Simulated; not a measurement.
**Band gap of GeH/GeH/GeH (chair multilayer) from density functionals to GW**

Wanted: a ladder of band gaps for GeH/GeH/GeH (chair multilayer), cheapest first.

Program: an electronic-structure code. Level of theory: density functionals, hybrids and G0W0, plane waves, PAW. Results are calculated unless marked as measured.

## Step 1: The structure

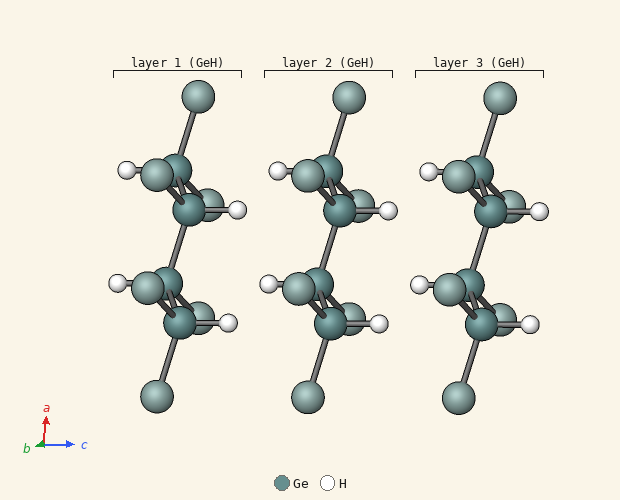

Start, viewed from the side, with the c axis across the page; germanium teal, hydrogen white. 2×1×1 cells are drawn. Some periodic images of atoms are drawn too.

The cell holds 12 atoms: 6 Ge and 6 H. Its edges and angles: a = 4.048 Å, b = 4.048 Å, c = 50.200 Å, α = 90.0°, β = 90.0°, γ = 120.0°. Regions: layer 1 (GeH), 4 atoms (2 Ge and 2 H); layer 2 (GeH), 4 atoms (2 Ge and 2 H); layer 3 (GeH), 4 atoms (2 Ge and 2 H). Vacuum lies along c.

The structure was relaxed with PBE-D3(BJ). At the settings of the band run the largest force is still 0.05 eV/Å. The runs that relaxed it are not among those shown. The Coulomb interaction is cut off across the vacuum.

## Step 2: PBE on the 6×6×1 mesh

The cheap functional maps the bands first; the places of the edges decide which points the dearer methods must see.

This step: DFT, PBE, plane waves, PAW; PAW set soft_1.

Input file input.yaml:

```yaml
crystal:
  lattice:
    - [4.0482442439, 0.0, 0.0]
    - [-2.024122122, 3.505882356, 0.0]
    - [0.0, 0.0, 50.2]
  atoms:
    - { symbol: Ge, position: [0.3333333333, 0.6666666667, 0.4112319098] }
    - { symbol: Ge, position: [0.6666666667, 0.3333333333, 0.3966065444] }
    - { symbol: H, position: [0.3333333333, 0.6666666667, 0.4420384565] }
    - { symbol: H, position: [0.6666666667, 0.3333333333, 0.3657228856] }
    - { symbol: Ge, position: [0.3333333333, 0.6666666667, 0.5072581093] }
    - { symbol: Ge, position: [0.6666666667, 0.3333333333, 0.4927418907] }
    - { symbol: H, position: [0.3333333333, 0.6666666667, 0.5380707984] }
    - { symbol: H, position: [0.6666666667, 0.3333333333, 0.4619292016] }
    - { symbol: Ge, position: [0.3333333333, 0.6666666667, 0.6033934556] }
    - { symbol: Ge, position: [0.6666666667, 0.3333333333, 0.5887680902] }
    - { symbol: H, position: [0.3333333333, 0.6666666667, 0.6342771144] }
    - { symbol: H, position: [0.6666666667, 0.3333333333, 0.5579615435] }
  periodic: [true, true, false]
kpoints:
  mp_grid: { grid: [6, 6, 1] }
  band_path:
    path:
      - [0, 0, 0]
      - [0.5, 0, 0]
      - [0.3333333333333, 0.3333333333333, 0]
      - [0, 0, 0]
    npoints: 10
hamiltonian:
  xc: pbe
  pseudopotentials: { kind: paw, paw: { folder: soft_1 } }
scf:
  occupations: { method: fermi_dirac, width: 0.02 }
  n_extra_bands: 8
output:
  eigenvalues: true
  forces: true
  stress: true
  write_density: true
  write_potential: true
  elf: true
  volumetric_format: npy
```

Launch:

```console
dft run input.yaml --threads 4 --pin off --max-ram 17510MiB --backend cpu --events-out ev --progress --plain --runs-dir out
```

Numbers of over 12 decimals in the logs are rounded to 6 here.

What it wrote:

```text
scf.n_extra_bands = 8 over 45 filled bands (N_el = 90.0): the run solves 53 bands
Engine: dft, x86_64-unknown-linux-gnu
Pseudopotentials: kind: paw
Pseudopotential: Ge, paw, valence charge 14, recommended cutoff 420 eV (normal), soft_1/Ge.paw
Pseudopotential: H, paw, valence charge 1, recommended cutoff 420 eV (normal), soft_1/H.paw
Functional definition: PBE
  parameter kappa = 0.804
  parameter beta = 0.066725
  exchange = pbe_x(kappa = kappa, mu = beta*pi^2/3)
  correlation = pbe_c(beta = beta)
Crystal: 12 atoms, lattice volume = 712.472 Å³
Basis set: ecut = 420 eV, 13979 PW (Γ), exchange–correlation on 60×60×720 points (8 copies of the dense FFT grid, shifted against one another)
Bands: 53, of which v1, the nominal top of the filled ones, is band 45 counted from 1 (44 counted from 0)
Symmetry: 12 space group operations
Space group: P-3m1 (ITA 164), of the structure as read, at distance tolerance 8.9e-5 Å
k-points: 7 of 36
Non-local potential: Ge, projectors of the file, l = 0: 2, l = 1: 2, l = 2: 3, l = 3: 1
Non-local potential: H, projectors of the file, l = 0: 2, l = 1: 1
PAW form: soft (Blöchl's): semilocal exchange-correlation on the pseudo side does not see the compensation charge
PAW one-centre angular grid: Ge, 590 points (default); XC on 64 Gauss nodes
PAW one-centre angular grid: H, 110 points (default); XC on 64 Gauss nodes
Initial density: superposition of atomic densities (neutral atoms: chi_scale 0, normalization atom)
Initial wavefunctions: pseudopotential atomic-orbital guess
Functional: x = pbe(κ = 0.804, μ = 0.219515), c = pbe(β = 0.066725)
SCF iter   1: F=—  HF=-25865.183680 eV  |F-HF|=—  |Δ(HF+E_count)|=         —  Δρ=3.00e-2  dr2=5.23e0  ethr=3.10e-3  ⟨swp⟩=10.3  Hψ=1676  notcnv=0
preconditioner: auto → Resta (q_TF=auto, 1.933 Å⁻¹)  ε∞=1.7  [insulator: Δε(μ)=0.903 eV  Ē_g=8.968 eV  σ=0.020 eV  W_gap=1.00  n_scr=96 (ndim 8)  ℏωp=7.6 eV  f_vac=0.692  D(μ)=0.00/eV (n_scr^D=0)  ε∞_Penn≈1.7  vacuum switching on, ρ_ref=5.8e-3 e/Å³]
SCF iter   2: F=—  HF=-25864.066038 eV  |F-HF|=—  |Δ(HF+E_count)|=    1.12e0  Δρ=1.33e-2  dr2=1.11e0  ethr=3.10e-3  ⟨swp⟩=3.0  Hψ=568  notcnv=0  defer=13
SCF iter   3: F=—  HF=-25863.827848 eV  |F-HF|=—  |Δ(HF+E_count)|=   2.38e-1  Δρ=1.67e-3  dr2=5.24e-2  ethr=1.23e-3  ⟨swp⟩=3.9  Hψ=646  notcnv=0  defer=15
SCF iter   4: F=—  HF=-25863.826169 eV  |F-HF|=—  |Δ(HF+E_count)|=   1.68e-3  Δρ=9.68e-4  dr2=3.28e-2  ethr=5.82e-5  ⟨swp⟩=6.3  Hψ=920  notcnv=0  defer=15
SCF iter   5: F=—  HF=-25863.822382 eV  |F-HF|=—  |Δ(HF+E_count)|=   3.79e-3  Δρ=3.71e-4  dr2=2.89e-3  ethr=3.65e-5  ⟨swp⟩=4.0  Hψ=502  notcnv=0  defer=15
SCF iter   6: F=—  HF=-25863.822667 eV  |F-HF|=—  |Δ(HF+E_count)|=   2.85e-4  Δρ=1.04e-4  dr2=2.15e-4  ethr=3.21e-6  ⟨swp⟩=3.9  Hψ=806  notcnv=0  defer=15
SCF iter   7: F=—  HF=-25863.822688 eV  |F-HF|=—  |Δ(HF+E_count)|=   2.06e-5  Δρ=2.64e-5  dr2=5.35e-6  ethr=2.39e-7  ⟨swp⟩=2.3  Hψ=677  notcnv=0  defer=15
SCF iter   8: F=—  HF=-25863.822727 eV  |F-HF|=—  |Δ(HF+E_count)|=   3.89e-5  Δρ=5.50e-6  dr2=2.43e-7  ethr=5.94e-9  ⟨swp⟩=3.1  Hψ=748  notcnv=0  defer=15
SCF iter   9: F=-25863.822727 eV  HF=-25863.822727 eV  |F-HF|=2.18e-8  |Δ(HF+E_count)|=   2.69e-7  Δρ=1.55e-6  dr2=1.51e-8  ethr=1.11e-10  ⟨swp⟩=25.1  Hψ=3558  notcnv=0
SCF 1 converged in 9 iterations: F = -25863.822727 eV  dr2 = 1.51e-8
[...]
NSCF: frozen V_eff on 31 k-points
WARN: The output density's exchange-correlation potential varies sharply where the density is thin. Do not read a vacuum level from v_tot or v_xc, or from such a field of the output density. On a cell that repeats whose density bears no net charge and no dipole along the vacuum's axis use v_es (v_loc + v_h of the components); under efield.dipole_correction with no amplitude use v_es + v_field, which holds any externa [...]
SCF converged after 9 iterations
Free energy (F): -25863.822727 eV
Harris-Foulkes:  -25863.822727 eV  (|F-HF|=2.18e-8)
Internal energy: -25863.822727 eV  (E = F + TS)
E sigma→0 (E₀):  -25863.822727 eV
Fermi energy:    -4.427072 eV
--- Per-component energies (eV) ---
  E_band       = -2020.742831
  E_kinetic    = 633.311082
  E_local      = -425670.843387  (includes V_loc(G=0)·N_el)
  E_nonlocal   = 1314.858777
  E_hartree    = 211960.347860
  E_xc         = -479.736468
  E_vxc        = -454.882253  (∫ρ·V_xc dr)
  E_paw        = -12089.413560  (= ΣΔE_a)
  E_vpaw       = -1763.875156  (= ΣTr[D̂ρ^β])
  E_aug_tail   = -0.005493  (compensation charges beyond the density's cutoff)
  E_ewald      = 198467.658462
  E_smearing   = -0.000000  (= −TS)
  E_closure    = -0.000000  (closes the sum)
  Σ components = -25863.822727   (vs F -25863.822727, Δ=0.00e0)
--- Forces (eV/Å), atoms counted from 1 ---
  atom   1  Ge     0.00000000     0.00000000    -0.05280503
  atom   2  Ge    -0.00000000    -0.00000000    -0.05295092
  atom   3  H     -0.00000000     0.00000000    -0.00906537
  atom   4  H      0.00000000     0.00000000    -0.01410620
  atom   5  Ge     0.00000000     0.00000000    -0.00981313
  atom   6  Ge    -0.00000000    -0.00000000     0.00981313
  atom   7  H      0.00000000    -0.00000000    -0.00724043
  atom   8  H      0.00000000     0.00000000     0.00724043
  atom   9  Ge     0.00000000     0.00000000     0.05295092
  atom  10  Ge    -0.00000000    -0.00000000     0.05280503
  atom  11  H     -0.00000000    -0.00000000     0.01410620
  atom  12  H      0.00000000     0.00000000     0.00906537
  max |Σ_I F_I| component: 8.89e-18 eV/Å
--- 2D stress c σ (N/m, compression-positive) ---
        1.662452       0.000000       0.000000
        0.000000       1.662452       0.000000
        0.000000       0.000000       0.000000
  P = ½ c Tr σ = 1.6625 N/m
--- Band table (eV; the first three rows and the last of 7) ---
  k-point 0: bands = [... 41 lower, -4.9178, -4.9178, -4.8878, -4.8878, -3.9845, -3.7263, -3.6268, -0.9534, ... 4 higher]
  k-point 1: bands = [... 41 lower, -6.5037, -5.4921, -5.4355, -5.4017, -2.5695, -2.4790, -2.3627, -1.0398 (-1.0398°), ... 4 higher]
  k-point 2: bands = [... 41 lower, -7.2602, -6.2127, -6.1528, -6.1162, -3.0231, -2.8011, -2.6493, -1.2328, ... 4 higher]
  k-point 6: bands = [... 41 lower, -8.0063, -8.0063, -7.6049, -7.6049, -1.3107, -1.1356, -1.1356, -0.6680, ... 4 higher]
  ° read free of the cell's end (the report's vacuum.weakly_bound_levels)
```

Elapsed: 4.8 s, on 4 threads of AMD EPYC 9R45, shared host; peak memory 1.6 GiB.

This step gave:

- filled bands: 45
- gap: 0.9033 eV
- valence top at: Γ
- conduction bottom at: Γ
- least direct gap: 0.9033 eV
- cell height: 50.20 Å
- thickness between outer atoms: 13.48 Å
- ionisation potential (top face): 4.888 eV
- electron affinity (top face): 3.985 eV

The gap is direct, at Γ.

## Step 3: PBE+SOC on the 6×6×1 mesh

Spin-orbit coupling can split or shift the edges; a non-collinear run measures by how much.

This step: DFT, PBE with spin-orbit coupling, plane waves, PAW; PAW set soft_1.

input.yaml, as its differences from that of step 2:

```diff
@@ -22,14 +22,13 @@
   band_path:
-    path:
-      - [0, 0, 0]
-      - [0.5, 0, 0]
-      - [0.3333333333333, 0.3333333333333, 0]
-      - [0, 0, 0]
-    npoints: 10
+    path: [[0.0, 0.0, 0.0], [0.5, 0.0, 0.0], [0.3333333333, 0.3333333333, 0.0]]
+    npoints: 1
 hamiltonian:
   xc: pbe
-  pseudopotentials: { kind: paw, paw: { folder: soft_1 } }
+  pseudopotentials: { kind: paw_fr, paw: { folder: soft_1 } }
 scf:
   occupations: { method: fermi_dirac, width: 0.02 }
-  n_extra_bands: 8
+  n_extra_bands: 16
+magnetization:
+  noncollinear: true
+  spin_orbit: true
 output:
@@ -38,5 +37 @@
   stress: true
-  write_density: true
-  write_potential: true
-  elf: true
-  volumetric_format: npy
```

What it wrote:

```text
[...]
non-collinear run that drives no moment, with spin-orbit: no starting moment large enough to seed its density (crystal.atoms[].spin), no starting occupations that ask for one, no magnetisation constraint and no magnetic field, so the semilocal B_xc is pinned to zero
Crystal: 12 atoms, lattice volume = 712.472 Å³
Basis set: ecut = 420 eV, 13979 PW (Γ), exchange–correlation on 60×60×720 points (8 copies of the dense FFT grid, shifted against one another)
Bands: 106, of which v1, the nominal top of the filled ones, is band 90 counted from 1 (89 counted from 0)
Symmetry: 12 space group operations + 12 with time reversal
[...]
k-points: 7 of 36
Projection manifold: j_resolved (fully-relativistic pseudo-atomic orbitals)
[...]
atom  10  Ge    -0.00000000    -0.00000000     0.05238313
  atom  11  H     -0.00000000    -0.00000000     0.01231886
  atom  12  H      0.00000000     0.00000000     0.01084023
  max |Σ_I F_I| component: 1.80e-17 eV/Å
--- 2D stress c σ (N/m, compression-positive) ---
        1.643522       0.000000       0.000000
        0.000000       1.643522       0.000000
        0.000000       0.000000       0.000000
  P = ½ c Tr σ = 1.6435 N/m
--- Band table (eV; the first three rows and the last of 7) ---
  k-point 0: bands = [... 86 lower, -4.8231, -4.8231, -4.7923, -4.7923, -3.9827, -3.9827, -3.7251, -3.7251, ... 12 higher]
  k-point 1: bands = [... 86 lower, -5.4333, -5.4333, -5.3995, -5.3995, -2.5698, -2.5698, -2.4791, -2.4791, ... 12 higher]
  k-point 2: bands = [... 86 lower, -6.1510, -6.1510, -6.1147, -6.1147, -3.0221, -3.0221, -2.8001, -2.8001, ... 12 higher]
  k-point 6: bands = [... 86 lower, -7.6172, -7.6172, -7.5894, -7.5894, -1.3098, -1.3098, -1.1443, -1.1443, ... 12 higher]
  ° read free of the cell's end (the report's vacuum.weakly_bound_levels)
[key lines of the parts left out:]
SCF converged after 9 iterations
Magnetization: |M| = 0.0000 μB,  M = (+0.0000, +0.0000, +0.0000) μB
Free energy (F): -25864.417010 eV
Fermi energy:    -4.385444 eV
```

Elapsed: 20 s, on 4 threads; peak memory 4.3 GiB.

This step gave:

```yaml
gap: 0.8096 eV
valence_top_at: Γ
conduction_bottom_at: Γ
least_direct_gap: 0.8096 eV
cell_height: 50.20 Å
thickness_between_outer_atoms: 13.48 Å
ionisation_potential_top_face: 4.792 eV
electron_affinity_top_face: 3.983 eV
```

The gap stands −0.09 eV against PBE.

## Step 4: HSE06 on the 3×3×1 mesh

HSE06 mixes in a quarter of exact exchange at short range. Exchange couples all pairs of k points, which makes a full band path dear, so levels are read on the mesh and at chosen points.

This step: DFT, HSE06, plane waves, PAW; PAW set soft_1.

input.yaml, as its differences from that of step 3:

```diff
@@ -20,3 +20,3 @@
 kpoints:
-  mp_grid: { grid: [6, 6, 1] }
+  mp_grid: { grid: [3, 3, 1] }
   band_path:
@@ -25,13 +25,8 @@
 hamiltonian:
-  xc: pbe
-  pseudopotentials: { kind: paw_fr, paw: { folder: soft_1 } }
+  xc: hse06
+  pseudopotentials: { kind: paw, paw: { folder: soft_1 } }
 scf:
-  occupations: { method: fermi_dirac, width: 0.02 }
-  n_extra_bands: 16
-magnetization:
-  noncollinear: true
-  spin_orbit: true
+  occupations: { method: fixed }
+  n_extra_bands: 8
 output:
   eigenvalues: true
-  forces: true
-  stress: true
```

What it wrote:

```text
[...]
davidson cushion auto → on  (no smearing: the cushion is to keep the highest requested band from converging to the state above it; pin scf.eigensolver.cushion to override)
Crystal: 12 atoms, lattice volume = 712.472 Å³
Basis set: ecut = 420 eV, 13979 PW (Γ)
Bands: 53, of which v1, the nominal top of the filled ones, is band 45 counted from 1 (44 counted from 0)
[... 1 set-up line as in the run before ...]
[...]
k-points: 3 of 9
[...]
Internal energy: -25868.414898 eV  (E = F + TS)
E sigma→0 (E₀):  -25868.414898 eV
Fermi energy:    -5.277099 eV
[...]
--- Band table (eV) ---
  k-point 0: bands = [... 41 lower, -5.3097, -5.3097, -5.2771, -5.2771, -3.4804, -3.2569, -3.2032, -0.6564, ... 4 higher]
  k-point 1: bands = [... 41 lower, -7.9093, -6.6925, -6.6294, -6.5903, -2.6309, -2.3956, -2.2272, -0.7765, ... 4 higher]
  k-point 2: bands = [... 41 lower, -8.7307, -8.6904, -8.2976, -8.2976, -0.9845, -0.6489, -0.6489, -0.3058, ... 4 higher]
  the weakly bound empty levels are not read free of the cell's end (exact_exchange)
[key lines of the parts left out:]
Free energy (F): -25868.414898 eV
```

It took 71 s on 4 threads; peak memory 6.4 GiB; 4.4 min of CPU time.

This step gave:

```
gap                             : 1.797 eV
valence top at                  : Γ
conduction bottom at            : Γ
least direct gap                : 1.797 eV
ionisation potential (top face) : 5.277 eV
electron affinity (top face)    : 3.480 eV
```

The gap stands +0.89 eV against PBE.

## Step 5: G0W0@PBE, 3×3×1 mesh, 571 empty bands, screening to 50 eV, PAW set soft_1 files

Now the one-shot GW correction: screening in the RPA, then the self-energy of the levels asked for. This step takes PAW set soft_1 files.

This step: G0W0 on PBE, plane waves, PAW; PAW set soft_1.

input.yaml, as its differences from that of step 4:

```diff
@@ -21,7 +21,4 @@
   mp_grid: { grid: [3, 3, 1] }
-  band_path:
-    path: [[0.0, 0.0, 0.0], [0.5, 0.0, 0.0], [0.3333333333, 0.3333333333, 0.0]]
-    npoints: 1
 hamiltonian:
-  xc: hse06
+  xc: pbe
   pseudopotentials: { kind: paw, paw: { folder: soft_1 } }
@@ -29,4 +26,8 @@
   occupations: { method: fixed }
-  n_extra_bands: 8
-output:
-  eigenvalues: true
+  convergence: { dr2_threshold: 1.0e-10 }
+gw:
+  n_empty_bands: 571
+  ecut_chi: 50.0
+  qp_bands: [v4, c4]
+  qp_kpoints: band_edges
+  screening: { model: contour_deformation }
```

What it wrote:

```text
[...]
Crystal: 12 atoms, lattice volume = 712.472 Å³
Basis set: ecut = 420 eV, 13979 PW (Γ)
Bands: 57, of which v1, the nominal top of the filled ones, is band 45 counted from 1 (44 counted from 0)
[... 1 set-up line as in the run before ...]
[...]
k-points: 3 of 9
[...]
0    49     -0.9259    -3.2565    -2.7513    -6.1145  0.7572    -0.8186    -0.8192  root
[...]
1    46     -2.9532    -7.3722    -3.8122   -11.3677  0.7196    -2.7682    -2.7700  root
     1    47     -2.7306    -7.5326    -3.8866   -11.6395  0.7059    -2.5072    -2.5103  root
     1    48     -2.5793    -7.7766    -3.9823   -11.9920  0.7009    -2.3422    -2.3463  root
     1    49     -1.1838    -5.9199    -3.7850    -9.9098  0.7274    -0.9769    -0.9790  root
[key lines of the parts left out:]
SCF converged after 12 iterations
Free energy (F): -25862.763397 eV
Fermi energy:    -4.806569 eV
```

Elapsed: 35 s, on 4 threads; peak memory 4.4 GiB.

This step gave:

```yaml
bands_summed: 616
plane_waves_in_the_screening_matrix: 591
g0w0_gap_on_the_mesh: 1.517 eV
k_of_the_valence_top: 0, 0, 0
k_of_the_conduction_bottom: 0, 0, 0
starting_gap_on_the_mesh: 0.8815 eV
least_direct_g0w0_gap_on_the_computed_points: 1.517 eV
```

The gap on the mesh goes from 0.88 eV to 1.52 eV, a correction of +0.64 eV. Between the two edge states, bare exchange in place of the xc potential would open the gap by 6.24 eV, and correlation takes back 5.61 eV. The start differs from the 0.90 eV found before because the density comes from another mesh.

## Step 6: All levels together

Times are wall times on 4 threads of AMD EPYC 9R45, shared host, good to a factor of about two. G0W0 rows are gaps on the mesh, lowered by the amount that the mesh misses the start's edges, a rough step that assumes the same correction there, and left as they are where G0W0 moved an edge. Each GW time includes its own self-consistent start, and the row with a band path holds that path's cost.

| level | mesh | empty bands, cutoff | gap (eV) | least direct gap (eV) | time |
| --- | --- | --- | --- | --- | --- |
| PBE | 6×6×1 | - | 0.90 | 0.90 | 4.8 s |
| PBE+SOC | 6×6×1 | - | 0.81 | 0.81 | 20 s |
| HSE06 | 3×3×1 | - | 1.80 | 1.80 | 71 s |
| G0W0@PBE | 3×3×1 | 571, 50 eV | 1.52 | - | 35 s |

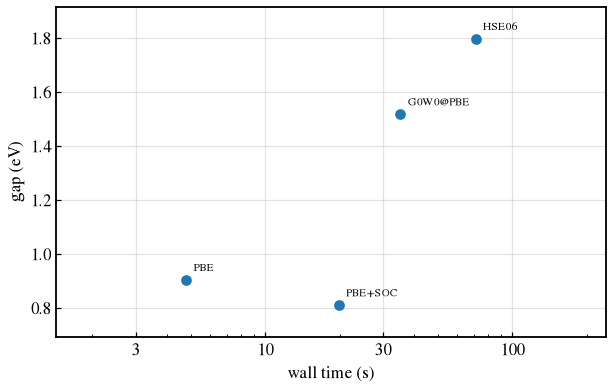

Gap against wall time for each level.

## Step 7: Results

| Property | Result |
| --- | --- |
| PBE | 0.90 eV |
| PBE+SOC | 0.81 eV |
| HSE06 | 1.80 eV |
| G0W0@PBE | 1.52 eV (616 bands) |
| how G0W0 is read | gap on the mesh, lowered by the amount that the mesh misses the start's edges, a rough step that assumes the same correction there |
| known limits | not at the basis limit; coarse mesh for a sheet; no spin-orbit coupling |

In words: No functional comes within 0.25 eV of G0W0@PBE. Of the functionals, HSE06 lies nearest G0W0@PBE (+0.28 eV), at 2.0 times its time. Spin-orbit coupling changes the PBE gap by −0.09 eV; only rows marked SOC hold it. Bands and cutoff are finite, so the gap is not at the basis limit. The miss can reach some tenths of an eV and take either sign; the mesh is an error of its own. The mesh in the plane is coarse for a sheet; gap and any exciton binding can still move on denser ones.

[Paths, hosts, dates, memory and timing lines, banners, echoed tables and standing remarks are left out of the program output.]

[Logs are printed without paths, hosts, clocks, repeated set-up lines and the standing remarks that a program may print on its own settings, such as how far it seeks lower states.]

[Runs of the session that timed out or met a known fault of the program may be left out.]

[Cells called generated may have been cut or substituted from an entry of the Crystallography Open Database or the Materials Project.]

[Hosts, paths, dates, database ids (printed as entryN), source tags and the programs' standing remarks are cut or masked in the printed files.]
